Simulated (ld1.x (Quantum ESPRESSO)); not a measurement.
# W: generating and testing a TM potential

Aim: build the potential from the settings below, then test how well it stands in for the atom: other configurations, scattering, ghost states and the plane-wave cutoff that it needs.

Method: ld1.x (Quantum ESPRESSO) 7.5, PBE, scalar-relativistic.

### 1 Starting point

Typed settings, in words:

| Quantity | Value |
| --- | --- |
| element | tungsten (W, Z = 74) |
| type | norm-conserving Troullier–Martins (Kleinman–Bylander form) |
| frozen core | [Kr] 4d10 |
| valence charge | 28 |
| reference configuration | 4f14 5s2 5p6 5d4 6s2 6p0 |
| partial waves | 5s (bound): rc 1.00 bohr; 5p (bound): rc 2.15 bohr; 5d (bound): rc 1.70 bohr; 4f (bound): rc 0.65 bohr |
| occupied shells without a wave | 6s |
| local potential | all-electron potential smoothed inside 1.15 bohr (lloc = -2) |
| core correction | Bessel-smoothed model core, default radius (core density twice the valence density) |

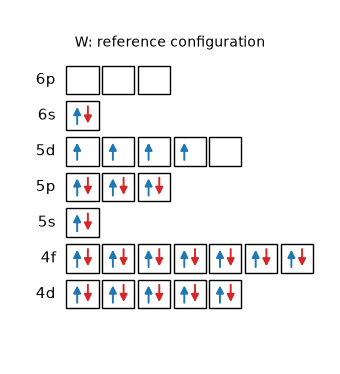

The outer shells as boxes. The arrows follow Hund's rule for the drawing; the calculation itself is spin-unpolarised.

The nodes and maxima of the atom's own shells, from an earlier all-electron run, set the scale for the radii.

All-electron outer shells of the reference configuration (PBE, scalar-relativistic, ld1.x):

```tsv
shell	level (eV)	outermost node (bohr)	outermost maximum (bohr)
4p	-423.68	0.24	0.44
4d	-238.43	0.22	0.45
5s	-79.07	0.53	0.96
5p	-43.20	0.57	1.09
4f	-33.21	–	0.43
6s	-5.71	1.28	2.67
5d	-4.48	0.63	1.49
6p	-1.36	1.54	3.75
```

### 2 Generating the potential

W.in

```
 &input
   title='W', zed=74., rel=1, dft='PBE', iswitch=3,
   config='[Xe] 4f14 5d4 6s2 6p0',
   nld=4, rlderiv=2.35, eminld=-8.0, emaxld=5.0, deld=0.04
 /
 &inputp
   pseudotype=2, tm=.true., lloc=-2, rcloc=1.15,
   nlcc=.true., new_core_ps=.true.,
   file_pseudopw='W.UPF', file_wfcaegen='ae.wfc', file_wfcncgen='nc.wfc', file_beta='beta', file_chi='chi'
 /
4
5S  1  0   2.00   0.00  1.00  1.00  0.0
5P  2  1   6.00   0.00  2.15  2.15  0.0
5D  3  2   4.00   0.00  1.70  1.70  0.0
4F  4  3  14.00   0.00  0.65  0.65  0.0
 &test
   configts(1)='4f14 5s2 5p6 5d4 6s2 6p0'
 /
```

On the command line:

```
$ ld1.x < W.in > W.out
```

The output, W.out (without the banner and most projector matrices):

```text
     Program LD1 v.7.5
     --------------------------- All-electron run ----------------------------

     W
     scalar relativistic calculation

     atomic number is 74.00
     dft =PBE   lsd =0 sic =0 latt =0  beta=0.20 tr2=1.0E-14
     Exchange-correlation= PBE
                           (   1   4   3   4   0   0   0)
     mesh =1273 r(mesh) =  99.08072 a.u. xmin = -7.00 dx = 0.01250
     1 Ry =  13.60569312 eV, c = 137.03599908

     n l     nl                  e(Ry)          e(Ha)          e(eV)
     1 0     1S 1( 2.00)     -5108.0325     -2554.0163    -69498.3227
     2 0     2S 1( 2.00)      -881.6250      -440.8125    -11995.1197
     2 1     2P 1( 6.00)      -770.9375      -385.4687    -10489.1389
     3 0     3S 1( 2.00)      -203.0444      -101.5222     -2762.5605
     3 1     3P 1( 6.00)      -170.2715       -85.1358     -2316.6624
     4 0     4S 1( 2.00)       -41.8880       -20.9440      -569.9155
     4 1     4P 1( 6.00)       -31.1402       -15.5701      -423.6836
     3 2     3D 1(10.00)      -132.6048       -66.3024     -1804.1802
     5 0     5S 1( 2.00)        -5.8117        -2.9059       -79.0726
     5 1     5P 1( 6.00)        -3.1753        -1.5876       -43.2016
     4 2     4D 1(10.00)       -17.5243        -8.7621      -238.4301
     4 3     4F 1(14.00)        -2.4407        -1.2203       -33.2069
     5 2     5D 1( 4.00)        -0.3293        -0.1646        -4.4800
     6 0     6S 1( 2.00)        -0.4199        -0.2099        -5.7127
     6 1     6P 1( 0.00)        -0.1001        -0.0500        -1.3613

     final scf error:  6.9E-15 reached in  30 iterations

     Etot =  -32285.036163 Ry,  -16142.518081 Ha, -439260.294494 eV

     Ekin =   35580.599384 Ry,   17790.299692 Ha,  484098.716355 eV
     Encl =  -79832.739882 Ry,  -39916.369941 Ha,-1086179.759999 eV
     Eh   =   12612.479938 Ry,    6306.239969 Ha,  171601.531560 eV
     Exc  =    -645.375604 Ry,    -322.687802 Ha,   -8780.782411 eV

     normalization and overlap integrals

     s(1S/1S) =  1.000000  <r> =   0.0183  <r2> =    0.0005  r(max) =   0.0115
     s(2S/2S) =  1.000000  <r> =   0.0776  <r2> =    0.0071  r(max) =   0.0653
     s(2P/2P) =  1.000000  <r> =   0.0694  <r2> =    0.0059  r(max) =   0.0541
     s(3S/3S) =  1.000000  <r> =   0.2010  <r2> =    0.0462  r(max) =   0.1842
     s(3P/3P) =  1.000000  <r> =   0.2013  <r2> =    0.0470  r(max) =   0.1842
     s(4S/4S) =  1.000000  <r> =   0.4495  <r2> =    0.2281  r(max) =   0.4204
     s(4P/4P) =  1.000000  <r> =   0.4780  <r2> =    0.2599  r(max) =   0.4419
     s(3D/3D) =  1.000000  <r> =   0.1824  <r2> =    0.0390  r(max) =   0.1490
     s(5S/5S) =  1.000000  <r> =   1.0670  <r2> =    1.2795  r(max) =   0.9593
     s(5P/5P) =  1.000000  <r> =   1.2493  <r2> =    1.7716  r(max) =   1.0870
     s(4D/4D) =  1.000000  <r> =   0.5113  <r2> =    0.3030  r(max) =   0.4531
     s(4F/4F) =  1.000000  <r> =   0.6078  <r2> =    0.4644  r(max) =   0.4310
     s(5D/5D) =  1.000000  <r> =   2.0741  <r2> =    5.2814  r(max) =   1.4858
     s(6S/6S) =  1.000000  <r> =   3.1762  <r2> =   11.5366  r(max) =   2.6736
     s(6P/6P) =  1.000000  <r> =   4.8422  <r2> =   27.6044  r(max) =   3.7469

     ------------------------ End of All-electron run ------------------------

     --------------------- Generating NC pseudopotential ---------------------

      Generating local potential from pseudized AE potential:
      Matching radius rcloc =   1.1500
      Enforcing V''(0)=0 (lloc=-2)

      Local pseudo, rcloc= 1.157 Estimated cut-off energy=    23.45 Ry

      Computing core charge for nlcc:

       r > 0.32 : true rho core
      Core charge pseudized with two Bessel functions
      Integrated core pseudo-charge :  30.61

      Wfc   5S  rcut= 0.996  Using Troullier-Martins method

      Wfc   5P  rcut= 2.162  Using Troullier-Martins method

      Wfc   5D  rcut= 1.684  Using Troullier-Martins method

      Wfc   4F  rcut= 0.651  Using Troullier-Martins method

     ------------------- End of pseudopotential generation -------------------

     [... the all-electron block is printed once more ...]


     Computing logarithmic derivative in   2.34481

       Warning: n=4, l=3 expected 0 nodes, found 1
       Setting wfc to zero for this iteration
       (This warning will only be printed once per wavefunction)

     Computing logarithmic derivative in   2.34481
     Computing the partial wave expansion
     R is outside the sphere for l=    0 j= 0.00
     R is outside the sphere for l=    1 j= 0.00
     R is outside the sphere for l=    2 j= 0.00
     R is outside the sphere for l=    3 j= 0.00

     ---------------------- Testing the pseudopotential ----------------------

     W
     scalar relativistic calculation

     atomic number is 74.00   valence charge is 28.00
     dft =PBE   lsd =0 sic =0 latt =0  beta=0.20 tr2=1.0E-14
     mesh =1273 r(mesh) =  99.08072 xmin = -7.00 dx = 0.01250

     n l     nl             e AE (Ry)        e PS (Ry)    De AE-PS (Ry)
     4 3     4F   1(14.00)       -2.44067       -2.44001       -0.00065
     1 0     5S   1( 2.00)       -5.81173       -5.81186        0.00012
     2 1     5P   1( 6.00)       -3.17526       -3.17526       -0.00000
     3 2     5D   1( 4.00)       -0.32927       -0.32927       -0.00000
     2 0     6S   1( 2.00)       -0.41988       -0.42978        0.00991  !
     3 1     6P   1( 0.00)       -0.10005       -0.10604        0.00599  !

     eps = 6.1E-15  iter = 23

     Etot =  -32285.036163 Ry,  -16142.518081 Ha, -439260.294494 eV
     Etotps =  -901.108371 Ry,    -450.554185 Ha,  -12260.203963 eV

     Ekin =     972.936375 Ry,     486.468188 Ha,   13237.473752 eV
     Encl =   -1637.657515 Ry,    -818.828758 Ha,  -22281.465596 eV
     Ehrt =     692.921501 Ry,     346.460751 Ha,    9427.677304 eV
     Ecxc =    -237.356019 Ry,    -118.678009 Ha,   -3229.393151 eV
     (Ecc =    -150.945199 Ry,     -75.472599 Ha,   -2053.714051 eV)
     Epseu=    -691.952713 Ry,    -345.976357 Ha,   -9414.496273 eV

     ---------------------- End of pseudopotential test ----------------------
```

It took 3.3 s on 1 thread of Neoverse-N1, shared host. This counts the later configuration tests of the new file too.

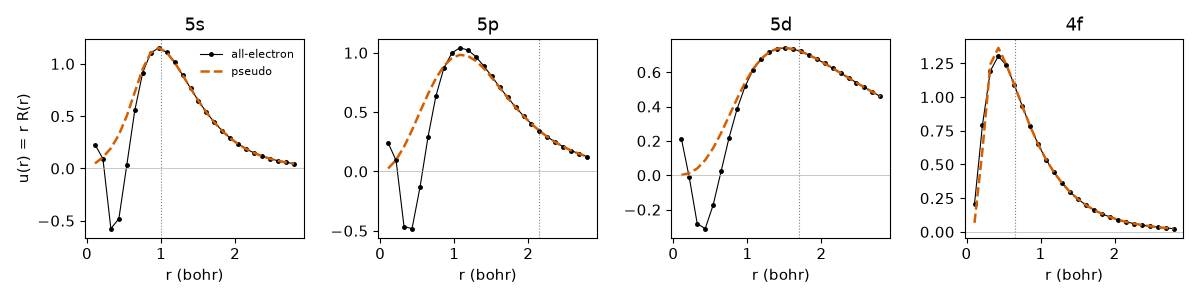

All-electron and pseudo partial waves (5s, 5p, 5d, 4f), with the matching radii dotted. The curves join 26 sampled radii, too few to resolve the innermost nodes.

(Continued in part 2 of 2.)
